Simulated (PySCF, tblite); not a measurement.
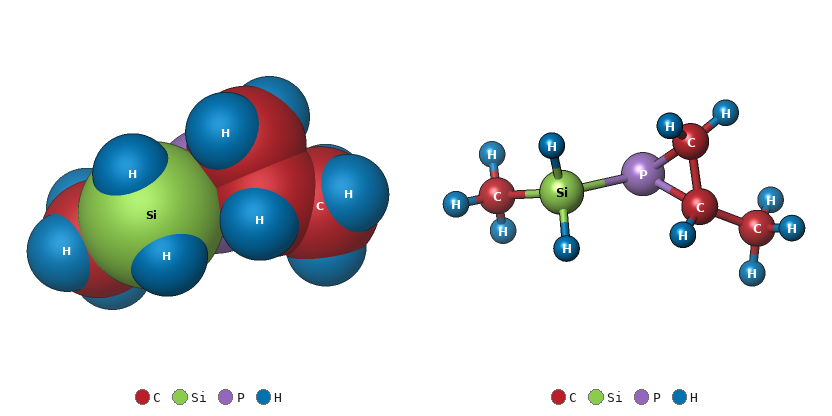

The same structure drawn twice, from different directions.

The computed structure is the end point of a GFN2-xTB optimisation. A GFN2-xTB frequency run at this geometry shows a minimum.

What does the picture show?

Formula C4H11PSi. SMILES: `C[SiH2]P1C[C@@H]1C`. Independent rings (smallest set): 1 of 3 members. Among its groups: Si–H bond. The point group is C1. Coordination, clear cases only: 2 C tetrahedral; 1 Si tetrahedral; 1 P trigonal pyramidal.

More results for the same structure follow; atom numbers are the same in all pictures, views and colours differ.

## Shape

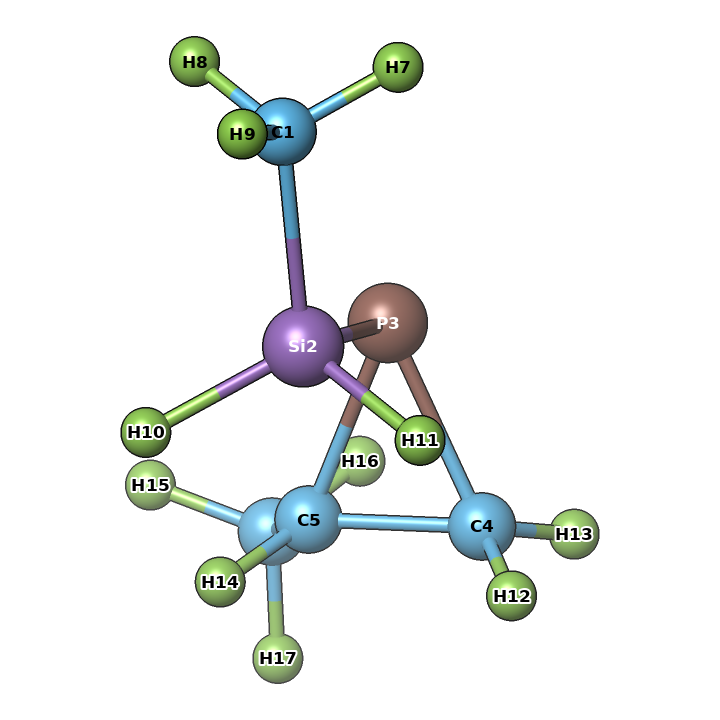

P3 lies behind Si2. The molecule seen a little off the Si2–P3 bond, Si2 in front. Distant atoms are faded towards the background colour. A GFN2-xTB frequency run at this geometry shows a minimum.

**What is the torsion angle C1–Si2–P3–C4? The sign is positive where the front bond must turn clockwise to cover the back bond.**

157°, antiperiplanar (anti).

## Dipole moment

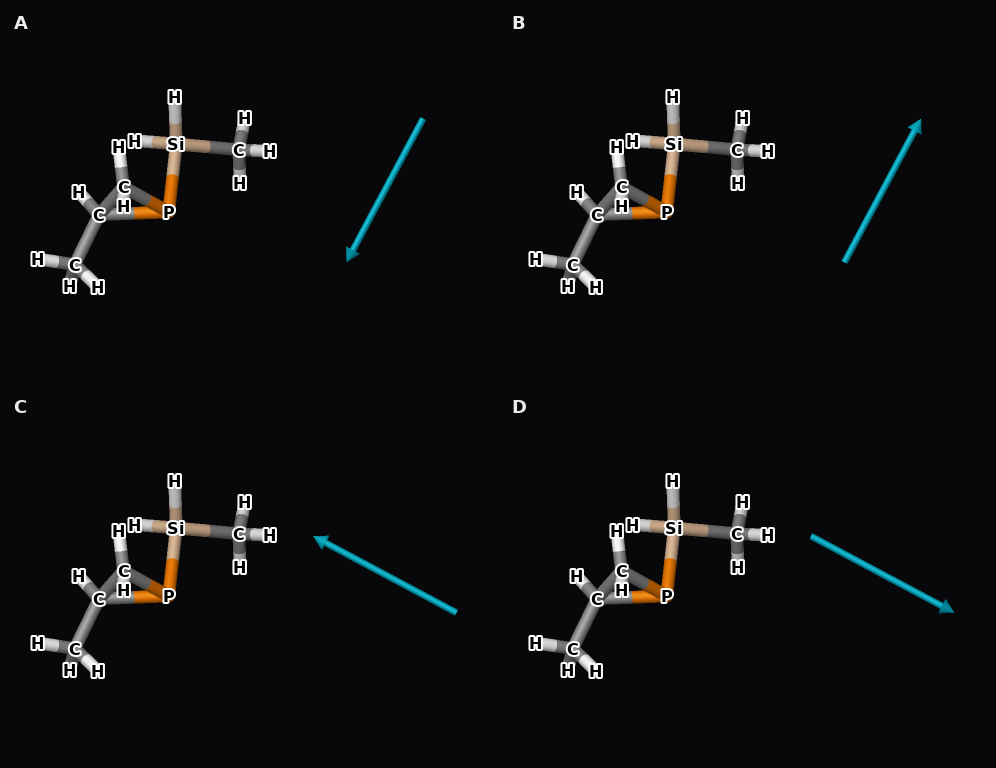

The same molecule four times, each with an arrow. A GFN2-xTB frequency run at this geometry shows a minimum. Level of theory: PBE0/pcSseg-1, gas phase (PySCF 2.14.0).

**Which arrow points along the dipole moment, from the negative to the positive end?**

C. The dipole moment is 0.91 D.

## Bond orders

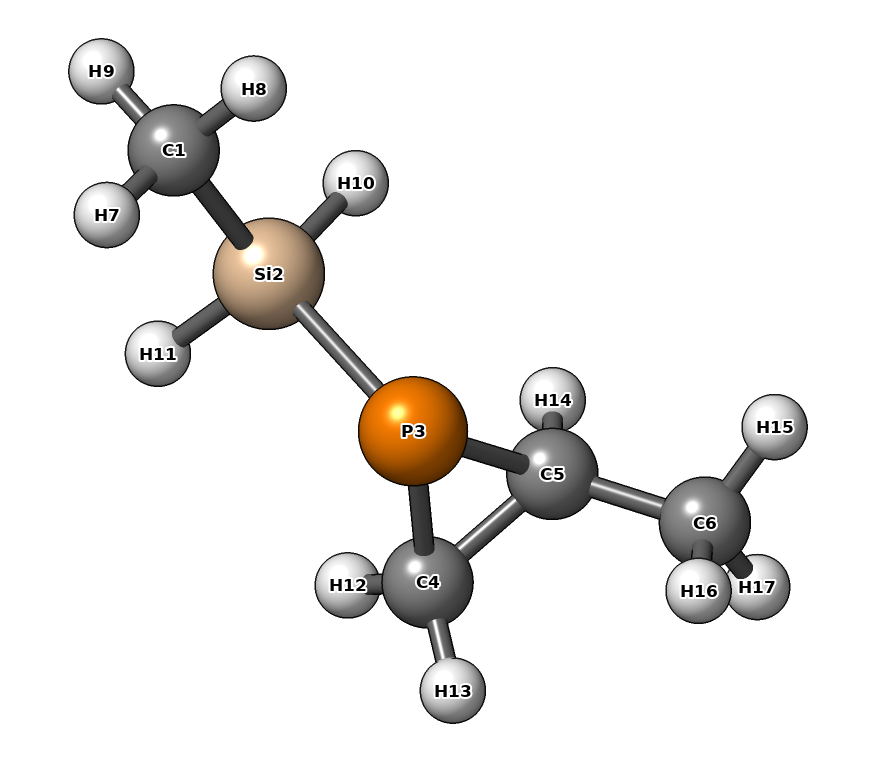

The thickness of each stick grows with its Mayer bond order. A GFN2-xTB frequency run at this geometry shows a minimum. Level of theory: PBE0/pcSseg-1 (PySCF 2.14.0).

List the Mayer bond orders of C1–Si2, Si2–P3, P3–C4, P3–C5, C4–C5, C5–C6 (bonds between heavy atoms, one of each equivalent set).

```json
{"bond": "C1–Si2", "Mayer order": "0.97", "length (Å)": "1.895"}
{"bond": "Si2–P3", "Mayer order": "0.88", "length (Å)": "2.248"}
{"bond": "P3–C4", "Mayer order": "0.92", "length (Å)": "1.851"}
{"bond": "P3–C5", "Mayer order": "0.92", "length (Å)": "1.861"}
{"bond": "C4–C5", "Mayer order": "0.94", "length (Å)": "1.494"}
{"bond": "C5–C6", "Mayer order": "1.03", "length (Å)": "1.508"}
```

## NMR shielding

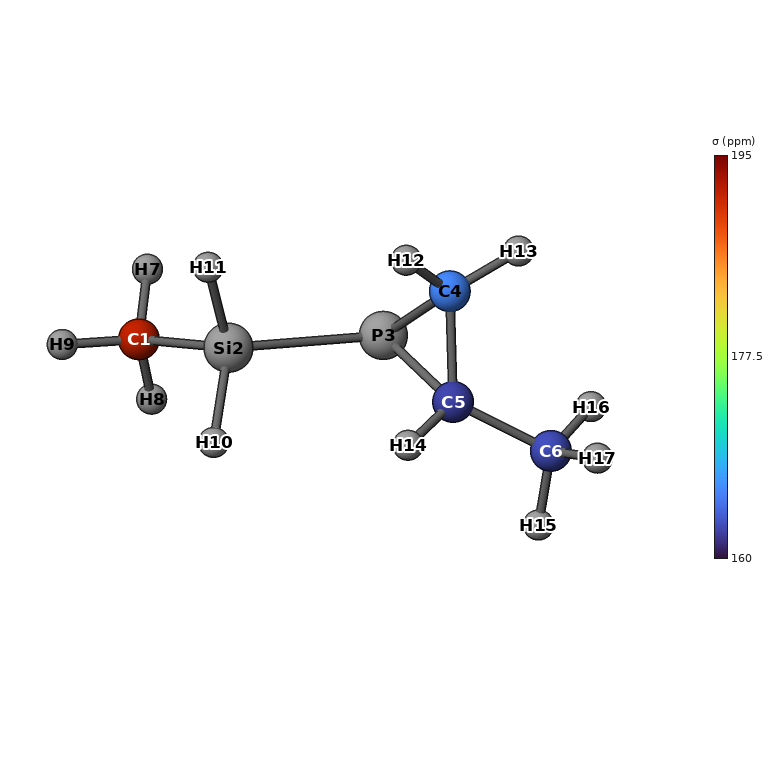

Atoms are coloured by their isotropic NMR shieldings (C only, the others grey). A GFN2-xTB frequency run at this geometry shows a minimum. Level of theory: GIAO PBE0/pcSseg-1 NMR shielding, non-relativistic, gas phase (PySCF 2.14.0).

**Which C atom is the most shielded (lowest chemical shift)?**

C1 (191.6 ppm).

**Which C atom is the least shielded (highest chemical shift)?**

C5 (162.5 ppm).

**How wide is the range of C shifts?**

29.1 ppm.

Give the isotropic NMR shieldings of the C atoms atom by atom.

```json
{"atom": "C1", "σ (ppm)": "191.6"}
{"atom": "C4", "σ (ppm)": "166.0"}
{"atom": "C5", "σ (ppm)": "162.5"}
{"atom": "C6", "σ (ppm)": "163.0"}
```

The geometry is semi-empirical. Around P, Si such bond lengths and angles can be off by a tenth of an ångström or more and by several degrees, and values that hang on the shape move with them.

Time and hardware: one of the runs behind this, the PBE0/pcSseg-1 NMR shielding run (17 atoms in its input), needed 64 s of wall time on one thread (processor not recorded).
